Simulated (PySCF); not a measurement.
**C₄H₁₀BF (BEt2F): density, localisation and related maps**

| atom | x (Å) | y (Å) | z (Å) |
| --- | --- | --- | --- |
| B | -0.4414 | -0.5082 | 0.1663 |
| C | 1.1059 | -0.6774 | -0.0537 |
| C | 1.8066 | -1.0574 | 1.2571 |
| H | 1.5523 | 0.2394 | -0.4714 |
| H | 1.2677 | -1.4814 | -0.7940 |
| H | 2.8888 | -1.1998 | 1.1141 |
| H | 1.6803 | -0.2790 | 2.0270 |
| H | 1.4014 | -1.9943 | 1.6696 |
| C | -1.2304 | 0.8482 | 0.1029 |
| C | -1.4742 | 1.2458 | -1.3596 |
| H | -0.6452 | 1.6409 | 0.6004 |
| H | -2.1923 | 0.7636 | 0.6344 |
| H | -2.0168 | 2.2007 | -1.4356 |
| H | -0.5283 | 1.3622 | -1.9126 |
| H | -2.0726 | 0.4884 | -1.8903 |
| F | -1.1361 | -1.6257 | 0.4116 |

Geometry: PBE0-D3(BJ)/def2-SVP.

Method: PySCF 2.14.0, PBE0/def2-SVPD, SCF density, gas phase.

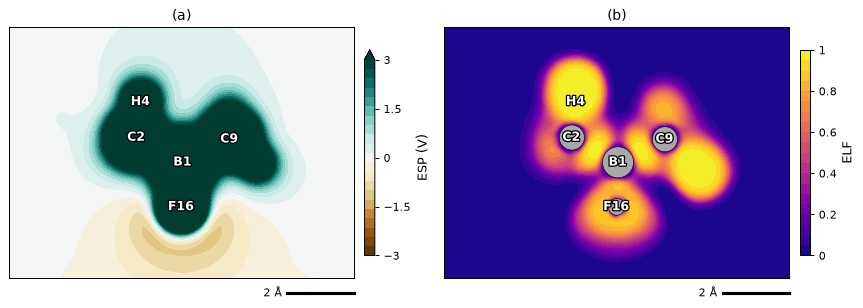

Figure 1. (a) electrostatic potential; (b) electron localisation function on the plane of atoms C2, B1 and F16. Grey discs cover the atomic cores in the ELF map.

> Describe what can be read from this map.

Atoms in the plane: B, C, H and F. B–F (1.34 Å): the ELF peaks at about 0.85 between the atoms: a shared but strongly polarised pair. C–B (1.57 Å): the ELF peaks at about 1 between the atoms; a shared electron pair. C–H (1.10 Å): the ELF climbs to about 1 towards the hydrogen, as it does in any bond to H (a covalent bond by its length). The ELF also peaks beside F16, away from the bonds: lone-pair regions. In this plane, outside the dense part of the molecule, the potential is most negative (−1.1 V) near F16.

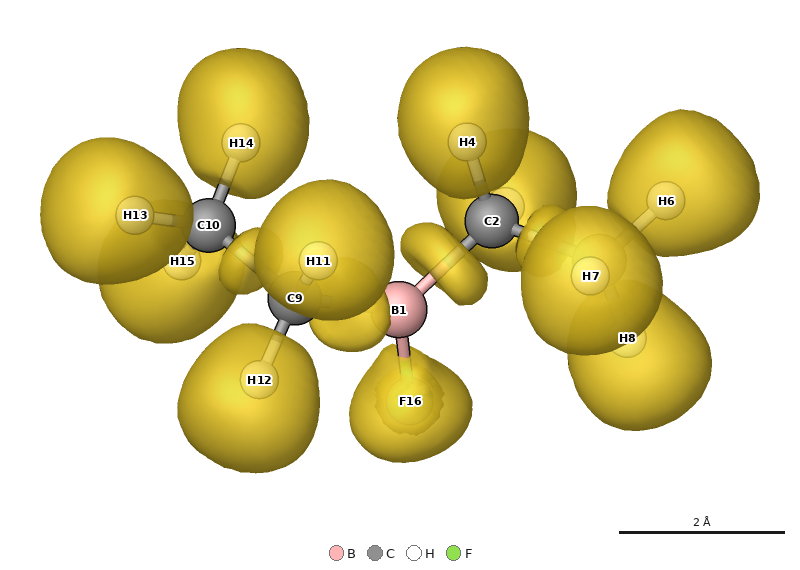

Figure 2. Isosurface of the electron localisation function at 0.8 (yellow), seen at a tilt. Core shells and regions of very low density are left out.

> Where are the electrons localised?

The surface consists of two regions between bonded B–C atoms (shared pairs), two regions between bonded C–C atoms (shared pairs), ten regions around hydrogen nuclei and one region on F in which the atom's valence shell and bonds are merged.


 C–C (1.53 Å): the ELF peaks at about 0.95 between the atoms; a shared electron pair.

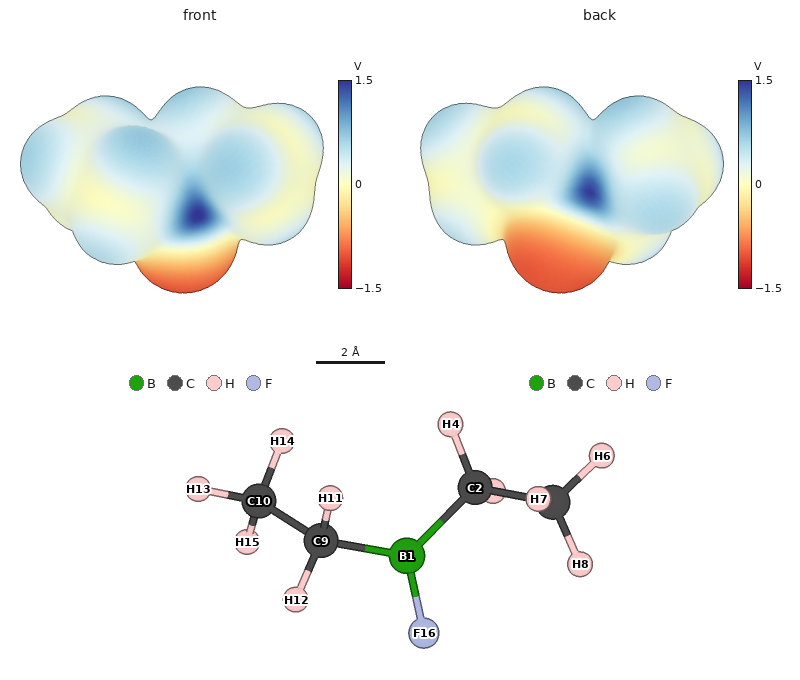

Figure 3. The electrostatic potential painted on the density surface at 0.002 e/bohr³, seen from the front and from behind; red is negative and blue positive. The bare structure is drawn below in the same view.

> Where is the surface potential most negative and most positive?

The most negative region (about −1.0 V) lies over F16, the most positive (about +1.4 V) over B1.

> What dipole moment does the calculation give?

Its dipole moment is 1.36 D.

Run time: the TDDFT PBE0/def2-SVPD run behind this (16 atoms in its input) needed 54 s on one thread of Arm Neoverse N1, with a peak memory of 0.9 GiB. The host was shared, so the time is rough.
